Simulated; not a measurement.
# Layer-resolved density of states of B/Ir(100)

The density of states of B/Ir(100), projected onto the atoms of each layer (PBE, 6 × 6 k-points in the plane). Symbols along the top name the layers, the dashed line is the Fermi level. The brightest or darkest 1 % of values share one colour.

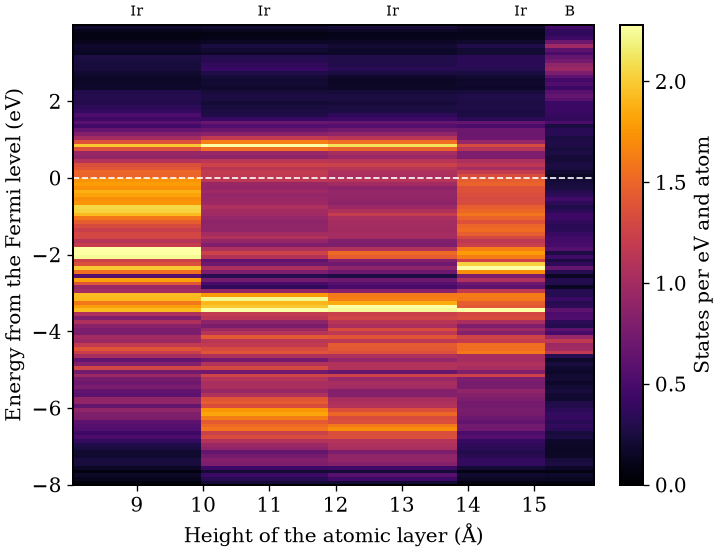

Within 1 eV of the Fermi level the Ir layer at 9.0 Å has the most states, 1.59 per eV and atom, and the B layer at 15.5 Å (one atom a cell, where full layers have four) the fewest, 0.28. There is one B atom to 29.5 Å² of surface. B sits on the upper face alone, in hollows; whether it would rather sit elsewhere isn't told here. The lower face is bare. Spin–orbit coupling is left out.

Values given without a source come from calculations.

Cost of the run (relaxation of atoms and DOS, PBE, BIr16, 17 atoms, k-mesh 6×6×1, cutoff 420 eV): 4.3 min of wall time on 4 threads of Arm Neoverse V1, shared host.
